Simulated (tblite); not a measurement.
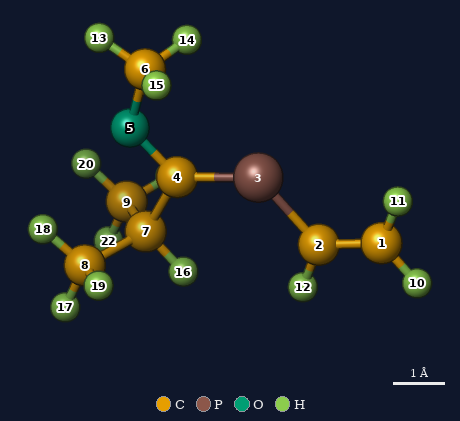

Starting structure of C7H13OP. The picture is a ball-and-stick view, seen at a tilt.

Theory: tblite 0.8.0, GFN2-xTB geometry optimisation, gas phase.

```xyz
22

C     3.9511    0.7809   -0.6706
C     2.7968    0.2026   -0.3083
P     1.2108    1.0310   -0.5965
C    -0.3012    0.3313   -0.1497
O    -1.5151    0.9175   -0.3429
C    -1.6394    2.2069   -0.9831
C    -0.5096   -1.0238    0.5396
C    -1.1557   -0.8411    1.9159
C    -1.3169   -1.9682   -0.3450
H     4.8897    0.2914   -0.4892
H     3.9667    1.7538   -1.1550
H     2.7944   -0.7768    0.1851
H    -2.7043    2.4543   -1.0166
H    -1.2433    2.1715   -2.0055
H    -1.1361    2.9835   -0.3818
H     0.4697   -1.4859    0.7141
H    -1.2211   -1.7990    2.4445
H    -2.1787   -0.4493    1.8265
H    -0.5831   -0.1481    2.5354
H    -2.3370   -1.5948   -0.4926
H    -0.8594   -2.0591   -1.3281
H    -1.3889   -2.9594    0.1029
```

### Predict the outcome.

After 58 geometry steps the energy has fallen by 0.518 eV. H12 moves most after the best rigid fit: 0.45 Å. Largest moves by element: H 0.45 Å, C 0.31 Å, P 0.29 Å, O 0.02 Å. Among the contacts that change: O5–C6 1.445 → 1.400 Å, C4–C7 1.535 → 1.509 Å, P3–C4 1.725 → 1.704 Å, C2–H12 1.097 → 1.081 Å. Among the angles between lasting bonds that change: C2–P3–C4 122.7° → 104.9°, P3–C4–O5 124.8° → 119.6°, P3–C4–C7 126.4° → 130.4°. Cost: 0.42 s on 1 thread of Arm Neoverse V2, with other jobs on the host.

Step by step:

```json
{"step": "0", "E − E(0), eV": "0.0000"}
{"step": "1", "E − E(0), eV": "-0.1041"}
{"step": "2", "E − E(0), eV": "-0.1677"}
{"step": "3", "E − E(0), eV": "-0.2114"}
{"step": "4", "E − E(0), eV": "-0.2467"}
{"step": "5", "E − E(0), eV": "-0.2789"}
{"step": "6", "E − E(0), eV": "-0.3129"}
{"step": "7", "E − E(0), eV": "-0.3455"}
{"step": "8", "E − E(0), eV": "-0.3802"}
{"step": "9", "E − E(0), eV": "-0.4104"}
{"step": "10", "E − E(0), eV": "-0.4273"}
{"step": "13", "E − E(0), eV": "-0.4574"}
{"step": "15", "E − E(0), eV": "-0.4735"}
{"step": "18", "E − E(0), eV": "-0.4816"}
{"step": "20", "E − E(0), eV": "-0.4874"}
{"step": "23", "E − E(0), eV": "-0.4972"}
{"step": "25", "E − E(0), eV": "-0.5019"}
{"step": "28", "E − E(0), eV": "-0.5078"}
{"step": "30", "E − E(0), eV": "-0.5109"}
{"step": "33", "E − E(0), eV": "-0.5136"}
{"step": "35", "E − E(0), eV": "-0.5143"}
{"step": "38", "E − E(0), eV": "-0.5154"}
{"step": "40", "E − E(0), eV": "-0.5162"}
{"step": "43", "E − E(0), eV": "-0.5170"}
{"step": "45", "E − E(0), eV": "-0.5173"}
{"step": "48", "E − E(0), eV": "-0.5176"}
{"step": "50", "E − E(0), eV": "-0.5177"}
{"step": "53", "E − E(0), eV": "-0.5179"}
{"step": "55", "E − E(0), eV": "-0.5180"}
{"step": "58", "E − E(0), eV": "-0.5180"}
```

The structure at the end:

```xyz
22

C     3.7182    0.6376   -0.5823
C     2.4885    0.2260   -0.2901
P     1.0703    1.2627   -0.7027
C    -0.2879    0.3827   -0.1685
O    -1.5290    0.8997   -0.3362
C    -1.6318    2.1535   -0.9513
C    -0.3771   -0.9644    0.5064
C    -1.0258   -0.8086    1.8839
C    -1.1848   -1.9261   -0.3683
H     4.5889    0.0452   -0.3510
H     3.8968    1.5845   -1.0647
H     2.3445   -0.7297    0.1939
H    -2.6934    2.3920   -0.9935
H    -1.2103    2.1287   -1.9625
H    -1.0965    2.9169   -0.3751
H     0.6221   -1.3803    0.6422
H    -1.0973   -1.7775    2.3730
H    -2.0246   -0.3927    1.7819
H    -0.4332   -0.1441    2.5094
H    -2.1873   -1.5369   -0.5246
H    -0.7044   -2.0525   -1.3364
H    -1.2567   -2.8976    0.1157
```

The end point in the same view:

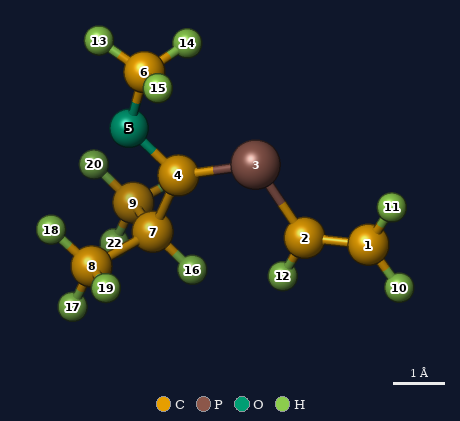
